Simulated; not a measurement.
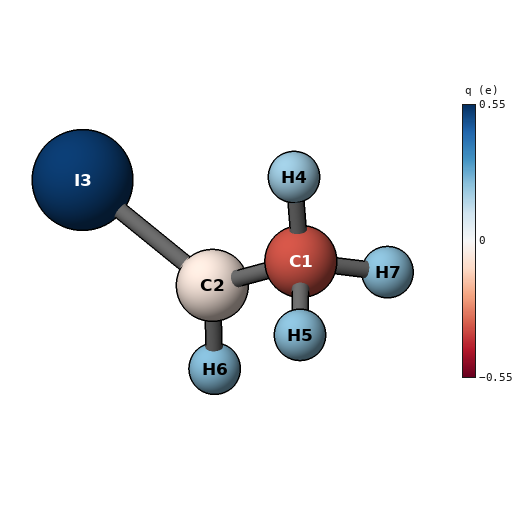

Atoms are coloured by their Mulliken charges. Charge +1, singlet. The computed structure is the end point of a PBE0-D4/def2-TZVP optimisation. No frequency run is at hand to confirm it as a minimum. Properties computed with RKS PBE0-D4/def2-TZVP, core potentials on I.

Question: Which atom carries the highest charge (most positive or least negative)?

Answer: I3 (0.52 e).

Question: And the lowest?

Answer: C1 (−0.35 e).

List the Mulliken charges.

```csv
atom,value (e)
C1,−0.35
C2,−0.06
I3,0.52
H4,0.20
H5,0.23
H6,0.23
H7,0.23
```

Mulliken values depend strongly on the basis set and can even reverse the polarity of a bond.

The PBE0-D4/def2-TZVP relaxation behind this (7 atoms in its input) took 60 s of wall time on 2 threads of Arm Neoverse V2. The host was shared, and the program was a development build.
